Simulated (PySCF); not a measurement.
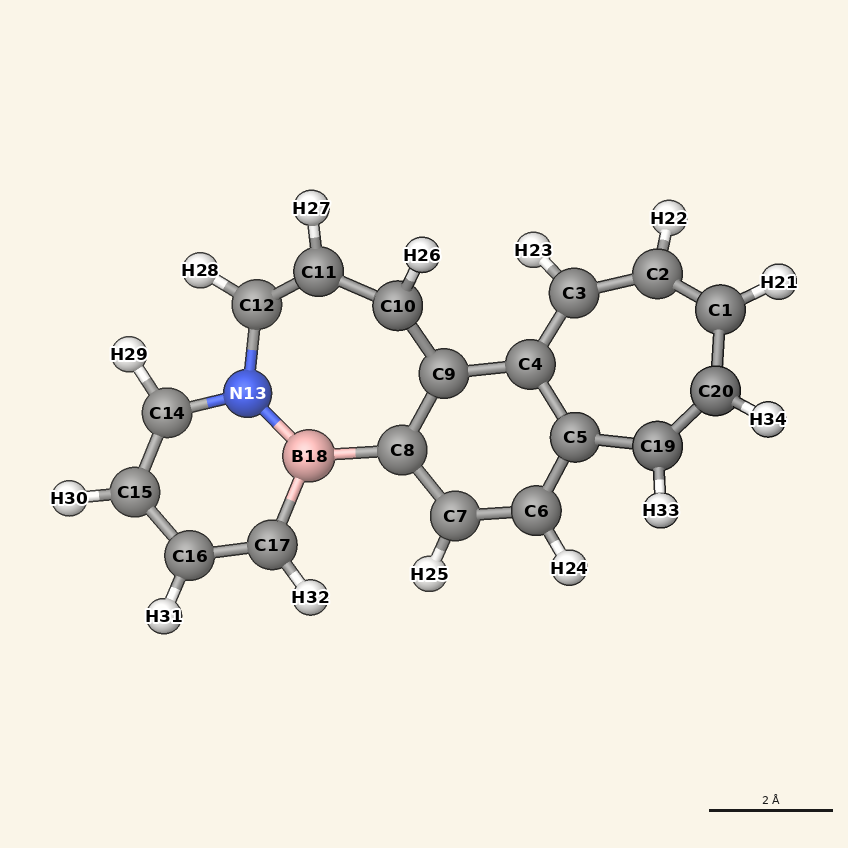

Atoms carry their numbers in the input. Geometry: a frame of a GFN2-xTB molecular-dynamics simulation, not a minimum.

Give the bond lengths. Leave out bonds to hydrogen.

| bond | length (Å) | order |
| --- | --- | --- |
| C1–C2 | 1.340 | double |
| C1–C20 | 1.465 | single |
| C2–C3 | 1.407 | delocalised |
| C3–C4 | 1.374 | delocalised |
| C4–C5 | 1.439 | aromatic |
| C4–C9 | 1.426 | aromatic |
| C5–C6 | 1.403 | aromatic |
| C5–C19 | 1.503 | single |
| C6–C7 | 1.417 | aromatic |
| C7–C8 | 1.386 | aromatic |
| C8–C9 | 1.475 | aromatic |
| C8–B18 | 1.537 | single |
| C9–C10 | 1.413 | delocalised |
| C10–C11 | 1.439 | delocalised |
| C11–C12 | 1.349 | double |
| C12–N13 | 1.472 | single |
| N13–C14 | 1.357 | single |
| N13–B18 | 1.446 | single |
| C14–C15 | 1.404 | delocalised |
| C15–C16 | 1.419 | delocalised |
| C16–C17 | 1.366 | double |
| C17–B18 | 1.592 | single |
| C19–C20 | 1.343 | double |

The run behind this (34 atoms in its input) took 43 s of wall time on one thread of Intel Xeon Platinum 8259CL, with a peak memory of 0.64 GiB. The host was shared with other jobs, which can slow a run.
